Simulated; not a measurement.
**triplet C6H9N at 6 levels**

Aim: a comparison of 6 runs (UHF/3-21G, U-r2SCAN/6-31G*, UPBE/6-31G*, USVWN5/6-31G*, UB3LYP/6-31G*, UCCSD(T)/6-31G*) of triplet C6H9N. 

The calculation is run with an electronic-structure code.

37 further runs of the same task are left out: 37 set aside as unsound or not needed. Runs told in other sessions of the task aren't counted.

## (1) The structure to begin with

C6H9N: 16 atoms, total charge 0, spin state triplet. SMILES of the parent species: `N#CC1CCCC1`. The shape is that of a PBE0-D4/def2-TZVP optimisation. This is one conformer, not always the lowest. That shape belongs to the parent species and isn't relaxed for this state.

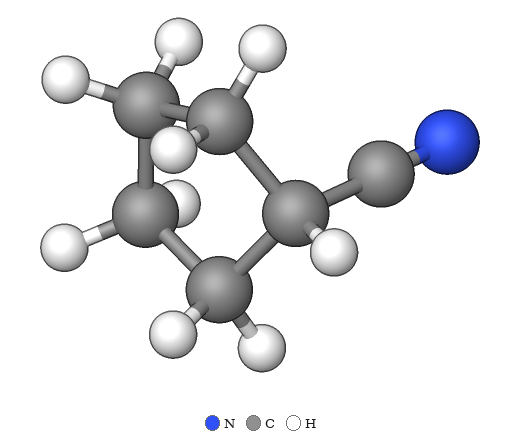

Viewed from a chosen angle; nitrogen blue, carbon grey, hydrogen white.

## (2) A single-point energy at UHF/3-21G (run 1)

input.yaml

```yaml
crystal:
  periodic: [false, false, false]
  atoms:
    - {symbol: "N", position_ang: [1.184170, -2.728180, 0.437850]}
    - {symbol: C, position_ang: [0.881890, -1.650610, 0.703440]}
    - {symbol: C, position_ang: [0.487380, -0.281670, 1.013170]}
    - {symbol: C, position_ang: [1.090210, 0.707090, 0.005110]}
    - {symbol: C, position_ang: [0.193830, 0.580980, -1.231270]}
    - {symbol: C, position_ang: [-1.173830, 0.079940, -0.715310]}
    - {symbol: C, position_ang: [-1.020120, -0.080710, 0.801470]}
    - {symbol: H, position_ang: [0.795960, -0.070750, 2.040180]}
    - {symbol: H, position_ang: [2.143480, 0.515030, -0.201510]}
    - {symbol: H, position_ang: [1.012700, 1.707450, 0.439540]}
    - {symbol: H, position_ang: [0.116200, 1.530270, -1.763200]}
    - {symbol: H, position_ang: [0.619870, -0.140350, -1.931020]}
    - {symbol: H, position_ang: [-1.420940, -0.880000, -1.172210]}
    - {symbol: H, position_ang: [-1.986840, 0.765170, -0.959580]}
    - {symbol: H, position_ang: [-1.619230, -0.892890, 1.214170]}
    - {symbol: H, position_ang: [-1.304730, 0.839220, 1.319180]}
basis:
  gaussian:
    orbitals: 3-21G.json
accuracy: high
hamiltonian:
  xc: hf
magnetization:
  spin_polarized: true
  initial_magnetization: 2
output:
  orbitals: {seedname: orbitals}
```

The basis set 3-21G is read from a file made from the Basis Set Exchange's data (not shown).

Started as:

```bash
dft run input.yaml --threads 1 --pin off --max-ram 3480MiB --events-out events.jsonl --progress --plain --runs-dir runs
```

Log:

```text
Warning: RAYON_NUM_THREADS=1 ignored (pool sized by the plan → 1); use --threads N
Functional definition: HF
  name "HF"
  exchange = exact_x
  correlation = 0
2115 factors; integrals over basis functions are off by at most 1.2e-8 eV
mean field evaluation 1: about -7746.2053 eV, gradient 2.9e1 eV
mean field evaluation 2: about -7747.0069 eV, gradient 2.9e1 eV
mean field evaluation 4: about -7756.4372 eV, gradient 8.2e0 eV
mean field evaluation 8: about -7757.5695 eV, gradient 4.7e-1 eV
mean field evaluation 16: about -7757.5728 eV, gradient 3.4e-2 eV
mean field evaluation 32: about -7757.5729 eV, gradient 4.2e-4 eV
mean field evaluation 64: about -7757.5909 eV, gradient 2.9e-2 eV
mean field evaluation 96: about -7757.5909 eV, gradient 2.5e-2 eV
mean field evaluation 128: about -7757.5722 eV, gradient 9.5e-2 eV
mean field evaluation 160: about -7747.1439 eV, gradient 2.5e1 eV
mean field evaluation 192: about -7757.5728 eV, gradient 2.4e-2 eV
mean field evaluation 224: about -7749.1240 eV, gradient 1.7e1 eV
mean field evaluation 256: about -7751.9870 eV, gradient 4.3e0 eV
mean field evaluation 288: about -7749.2689 eV, gradient 5.4e0 eV
mean field evaluation 320: about -7757.5729 eV, gradient 3.7e-3 eV
mean field evaluation 352: about -7757.5963 eV, gradient 7.5e-3 eV
mean field -7757.59681902 eV, -285.0864248111 hartree, gradient 2.5e-8 eV, S^2 2.013304; 3 other end points of the search recorded, 0 dependent functions left out
reference -7757.59681902 eV, -285.0864248111 hartree; 27, 25 occupied and 54, 56 virtual orbitals, 2115 factors
Total energy: -7757.59681902 eV, -285.0864248111 hartree
```

Run time: 33 s. Hardware: 1 thread of Intel Xeon 6975P-C (Granite Rapids), shared host; peak memory 0.5 GiB.

## (3) A single-point energy at U-r2SCAN/6-31G(d) (spherical functions) (run 2)

run.yaml

```yaml
crystal:
  periodic: [false, false, false]
  atoms:
    - {symbol: "N", position_ang: [1.184170, -2.728180, 0.437850]}
    - {symbol: C, position_ang: [0.881890, -1.650610, 0.703440]}
    - {symbol: C, position_ang: [0.487380, -0.281670, 1.013170]}
    - {symbol: C, position_ang: [1.090210, 0.707090, 0.005110]}
    - {symbol: C, position_ang: [0.193830, 0.580980, -1.231270]}
    - {symbol: C, position_ang: [-1.173830, 0.079940, -0.715310]}
    - {symbol: C, position_ang: [-1.020120, -0.080710, 0.801470]}
    - {symbol: H, position_ang: [0.795960, -0.070750, 2.040180]}
    - {symbol: H, position_ang: [2.143480, 0.515030, -0.201510]}
    - {symbol: H, position_ang: [1.012700, 1.707450, 0.439540]}
    - {symbol: H, position_ang: [0.116200, 1.530270, -1.763200]}
    - {symbol: H, position_ang: [0.619870, -0.140350, -1.931020]}
    - {symbol: H, position_ang: [-1.420940, -0.880000, -1.172210]}
    - {symbol: H, position_ang: [-1.986840, 0.765170, -0.959580]}
    - {symbol: H, position_ang: [-1.619230, -0.892890, 1.214170]}
    - {symbol: H, position_ang: [-1.304730, 0.839220, 1.319180]}
basis:
  gaussian:
    orbitals: 6-31G_st_-spherical.json
magnetization:
  spin_polarized: true
  initial_magnetization: 2
hamiltonian:
  xc: r2scan
accuracy: high
output:
  orbitals: {seedname: orbitals}
```

The basis set 6-31G* is read from a file made from the Basis Set Exchange's data (not shown).

Started as:

```bash
dft run run.yaml --threads 1 --pin off --max-ram 3480MiB --events-out events.jsonl --progress --plain --runs-dir runs
```

Log:

```text
Warning: RAYON_NUM_THREADS=1 ignored (pool sized by the plan → 1); use --threads N
Functional definition: r2SCAN
  name "r2SCAN"
  parameter k0 = 0.174
  parameter k1 = 0.065
  parameter a1 = 4.9479
  exchange = r2scan_x(k0 = k0, k1 = k1, a1 = a1)
  correlation = r2scan_c
2971 factors; integrals over basis functions are off by at most 3.5e-9 eV
mean field evaluation 1: about -7832.8085 eV, gradient 4.7e1 eV
mean field evaluation 2: about -7793.0306 eV, gradient 8.6e1 eV
mean field evaluation 4: about -7845.8367 eV, gradient 1.4e1 eV
mean field evaluation 8: about -7846.8682 eV, gradient 2.7e-1 eV
mean field evaluation 16: about -7846.8559 eV, gradient 1.3e-3 eV
mean field evaluation 32: about -7846.9005 eV, gradient 2.1e-1 eV
mean field evaluation 64: about -7846.4567 eV, gradient 1.3e0 eV
mean field -7846.90056647 eV, -288.3682769974 hartree, gradient 2.1e-8 eV, S^2 2.008545; 6 other end points of the search recorded, 0 dependent functions left out
reference -7846.90056774 eV, -288.3682770442 hartree; 27, 25 occupied and 89, 91 virtual orbitals, 2971 factors
Total energy: -7846.90056774 eV, -288.3682770442 hartree
```

Run time: 2 min. Hardware: 1 thread of Intel Xeon 6975P-C (Granite Rapids), shared host; peak memory 0.77 GiB.

Runs 3 to 5 aren't shown in full; the table further down has their settings and results.

## (4) The energy at UCCSD(T)/6-31G(d) (spherical functions) (run 6)

input.yaml: that of step 2 with these lines changed.

```diff
@@ -21,6 +21,9 @@
   gaussian:
-    orbitals: 3-21G.json
-accuracy: high
-hamiltonian:
-  xc: hf
+    orbitals: 6-31G_st_-spherical.json
+correlation:
+  method: ccsd_t
+  frozen_orbitals: {C: 1, H: 0, "N": 1}
+scf:
+  omitted_lower_state_checks: [cluster_reference, increment]
+total_charge: 0
 magnetization:
@@ -28,3 +31,2 @@
   initial_magnetization: 2
-output:
-  orbitals: {seedname: orbitals}
+accuracy: high
```

The basis set 6-31G* is read from a file made from the Basis Set Exchange's data (not shown).

Started as:

```bash
dft run input.yaml --threads 1 --pin off --max-ram 3480MiB --events-out events.jsonl --progress --plain --runs-dir runs
```

Log:

```text
Warning: RAYON_NUM_THREADS=1 ignored (pool sized by the plan → 1); use --threads N
[... 16 lines left out ...]
7 core orbitals not correlated: weight in the atoms' cores, before any rotation towards them, 1.000 or more for the frozen orbitals, at most 0.000 for the correlated occupied ones
[... 50 lines left out ...]
Total energy: -7827.30608532 eV, -287.6481930968 hartree
Checks for a lower state left out: cluster_reference, increment
```

Wall time 6.5 min (1 thread of Intel Xeon 6975P-C (Granite Rapids), shared host); peak memory 3.1 GiB.

## (5) The series

```csv
run,level,Cartesian functions,frozen core orbitals,energy (Eh),HOMO energy (eV),⟨S²⟩,wall time
1,UHF/3-21G,no,–,-285.086425,-6.16,2.013,33 s
2,U-r2SCAN/6-31G* (spherical functions),no,–,-288.368277,-1.53,2.009,2 min
3,UPBE/6-31G* (spherical functions),no,–,-288.153886,-1.09,2.004,60 s
4,USVWN5/6-31G* (spherical functions),no,–,-285.888077,-0.95,2.002,46 s
5,UB3LYP/6-31G* (Cartesian functions),yes,–,-288.548664,-2.19,2.005,62 s
6,UCCSD(T)/6-31G* (spherical functions),no,7,-287.648193,–,2.017,6.5 min
```

## (6) Results

| quantity | value |
| --- | --- |
| run 6: total energy | -287.64819 Eh |
| run 6: correlation energy (7 core orbitals frozen) | -963.8 mEh |
| run 6: (T) correction | -32.65 mEh |
| run 6: ⟨S²⟩ of the reference determinant | 2.017 |
| run 6: T1 diagnostic | 0.013 |

Totals of different functionals can't be ranked against each other. All runs together took 12 min, the longest 6.5 min.
